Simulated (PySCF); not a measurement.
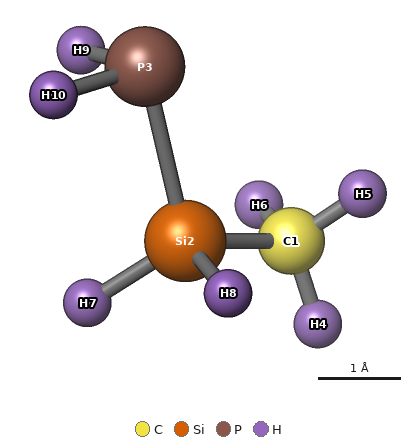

The structure (ball-and-stick view, seen at a tilt; atoms are numbered from 1 in the order of the input).

**What a change does: excited-state calculation on CH7PSi**

System: CH7PSi.
Method of the first run: TDDFT wB97X-D/def2-SVPD, vertical, gas phase, core orbitals frozen in the response (PySCF 2.14.0).

The geometry comes from this level: PBE0-D3(BJ)/def2-SVP. Text and figures count atoms from 1; the logs count them from 0 in places.

## Input, the first run
```
{"job": {"kind": "uv", "xc": "wB97X-D", "basis": "def2-SVPD", "ip": true}, "charge": 0, "multiplicity": 1}
C     -1.563039    -0.454418    -0.201553
Si    -0.054606     0.665652    -0.148343
P      1.622601    -0.422733     0.929086
H     -2.424422     0.068473    -0.644900
H     -1.839776    -0.776078     0.814040
H     -1.359918    -1.352439    -0.804820
H      0.341764     1.074005    -1.533108
H     -0.344139     1.906819     0.635147
H      1.916514    -1.265641    -0.187985
H      2.616815     0.541882     0.577617
```

The first line tells a small driver script what to run in PySCF; the rest is the geometry in Å.

Launched with:
```bash
OMP_NUM_THREADS=1 python <driver script> task.json out
```

Hardware: 1 CPU thread, shared host.

## Output (the first run)
```
coarse grid: 8680 points
cycle   1  E = -672.8288478551  dE = -1.900e-01  |g| = 2.177e-01  |ddm| = 3.202e+00
cycle   2  E = -672.8396727037  dE = -1.082e-02  |g| = 1.395e-01  |ddm| = 5.141e-01
cycle   3  E = -672.8451078029  dE = -5.435e-03  |g| = 2.129e-02  |ddm| = 2.096e-01
cycle   4  E = -672.8452832607  dE = -1.755e-04  |g| = 6.605e-03  |ddm| = 6.273e-02
cycle   5  E = -672.8453012790  dE = -1.802e-05  |g| = 1.494e-03  |ddm| = 1.708e-02
cycle   6  E = -672.8453026447  dE = -1.366e-06  |g| = 3.128e-04  |ddm| = 5.544e-03
final grid: 72664 points
cycle   7  E = -672.9294578998  dE = -4.919e-05  |g| = 2.680e-03  |ddm| = 7.346e-02
cycle   8  E = -672.9294598305  dE = -1.931e-06  |g| = 1.457e-03  |ddm| = 1.119e-02
cycle   9  E = -672.9294604588  dE = -6.282e-07  |g| = 3.085e-04  |ddm| = 2.730e-03
cycle  10  E = -672.9294604988  dE = -4.000e-08  |g| = 1.046e-04  |ddm| = 9.419e-04
cycle  11  E = -672.9294605029  dE = -4.152e-09  |g| = 2.315e-05  |ddm| = 2.438e-04
cycle  12  E = -672.9294605033  dE = -4.236e-10  |g| = 5.639e-06  |ddm| = 1.148e-04
converged SCF energy = -672.9294605033

Static polarisability (au): isotropic 69.834, principal 60.702 66.145 82.656

Singlet excitations
state   eV       nm        f      main configurations
  1   6.5574    189.1   0.01782   H->L+1 0.50, H->L+2 0.31, H->L 0.10
  2   6.7922    182.5   0.02559   H->L 0.60, H->L+1 0.28
  3   7.1834    172.6   0.30856   H->L+2 0.57, H->L 0.15, H->L+1 0.15
  4   7.5366    164.5   0.00745   H->L+3 0.76, H->L+5 0.11
  5   7.9835    155.3   0.01706   H->L+4 0.58, H-1->L 0.13, H->L+5 0.12
  6   8.1279    152.5   0.04766   H-1->L 0.72
  7   8.3260    148.9   0.07211   H-1->L+1 0.76
  8   8.5457    145.1   0.08537   H->L+5 0.39, H-1->L+2 0.27, H->L+3 0.08
  9   8.5593    144.9   0.00068   H-2->L 0.44, H-1->L+2 0.15, H-1->L+1 0.10
 10   8.6295    143.7   0.07986   H-2->L 0.29, H-1->L+2 0.23, H-1->L+3 0.17

Triplet excitations (Tamm-Dancoff, eV): 5.7788 5.8389 6.6825 7.1921
Vertical ionisation energy (delta-SCF) = 9.5876 eV
```

For the second run the input was changed thus:
```diff
-"xc": "wB97X-D"
+"xc": "B3LYP"
```

Predict how the results change.

The total energies belong to different methods, so their difference says nothing on which is more stable or more accurate. The HOMO goes from −9.21 to −7.17 eV. The LUMO goes from 1.78 to −0.08 eV. The dipole moment goes from 1.02 to 0.92 D. The lowest excitation goes from 6.56 to 6.28 eV. The strongest computed line goes from 7.18 to 6.82 eV (the strongest in each run, whichever transition that is). The functional changes from wB97X-D to B3LYP. The number of SCF iterations is the same.

## Output (the second run)
```
coarse grid: 8680 points
cycle   1  E = -672.8799637668  dE = -1.656e-01  |g| = 3.228e-01  |ddm| = 3.341e+00
cycle   2  E = -672.8666017953  dE =  1.336e-02  |g| = 3.861e-01  |ddm| = 7.917e-01
cycle   3  E = -672.9082173763  dE = -4.162e-02  |g| = 2.679e-02  |ddm| = 4.118e-01
cycle   4  E = -672.9084386988  dE = -2.213e-04  |g| = 1.092e-02  |ddm| = 6.340e-02
cycle   5  E = -672.9084815992  dE = -4.290e-05  |g| = 2.123e-03  |ddm| = 2.253e-02
cycle   6  E = -672.9084834710  dE = -1.872e-06  |g| = 5.368e-04  |ddm| = 5.231e-03
final grid: 72664 points
cycle   7  E = -672.9902958581  dE = -9.604e-06  |g| = 2.980e-03  |ddm| = 3.635e-02
cycle   8  E = -672.9902941618  dE =  1.696e-06  |g| = 3.886e-03  |ddm| = 7.376e-03
cycle   9  E = -672.9902983109  dE = -4.149e-06  |g| = 1.213e-04  |ddm| = 3.974e-03
cycle  10  E = -672.9902983157  dE = -4.804e-09  |g| = 6.388e-05  |ddm| = 3.558e-04
cycle  11  E = -672.9902983172  dE = -1.574e-09  |g| = 9.780e-06  |ddm| = 1.344e-04
cycle  12  E = -672.9902983173  dE = -3.593e-11  |g| = 2.468e-06  |ddm| = 2.156e-05
converged SCF energy = -672.9902983173

Static polarisability (au): isotropic 70.830, principal 61.411 67.102 83.976

Singlet excitations
state   eV       nm        f      main configurations
  1   6.2780    197.5   0.02124   H->L 0.84, H->L+2 0.13
  2   6.3826    194.3   0.02227   H->L+1 0.93
  3   6.8193    181.8   0.17845   H->L+2 0.73, H->L 0.09
  4   6.9893    177.4   0.07314   H->L+3 0.88
  5   7.5688    163.8   0.01675   H->L+4 0.48, H-1->L 0.42
  6   7.6575    161.9   0.02553   H-1->L 0.51, H->L+4 0.31
  7   7.8001    159.0   0.01780   H->L+5 0.87
  8   7.9184    156.6   0.05364   H-1->L+1 0.84
  9   8.0383    154.2   0.00868   H-2->L 0.86
 10   8.1806    151.6   0.05986   H-1->L+2 0.67, H-1->L+3 0.12

Triplet excitations (Tamm-Dancoff, eV): 5.4940 5.6254 6.2041 6.6324
Vertical ionisation energy (delta-SCF) = 9.5437 eV
```

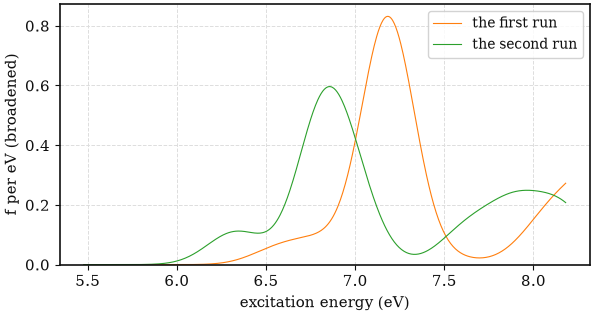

Absorption of the two runs from their computed states, each broadened by a Gaussian of 0.35 eV full width; the range ends where the shorter list of states ends.

## The two runs side by side

| quantity | the first run | the second run |
| --- | --- | --- |
| outcome | converged | converged |
| total energy (hartree) | −672.929461 | −672.990298 |
| HOMO (eV) | −9.21 | −7.17 |
| LUMO (eV) | 1.78 | −0.08 |
| dipole moment (D) | 1.02 | 0.92 |
| lowest excitation (eV) | 6.56 | 6.28 |
| SCF iterations | 12 | 12 |
| strongest computed line (eV) | 7.18 | 6.82 |
| basis functions | 124 | 124 |
| wall time (shared host) | 13 s | 11 s |

Hardware used for the timed runs behind this: one thread of Arm Neoverse V2. The machines were shared with other jobs.
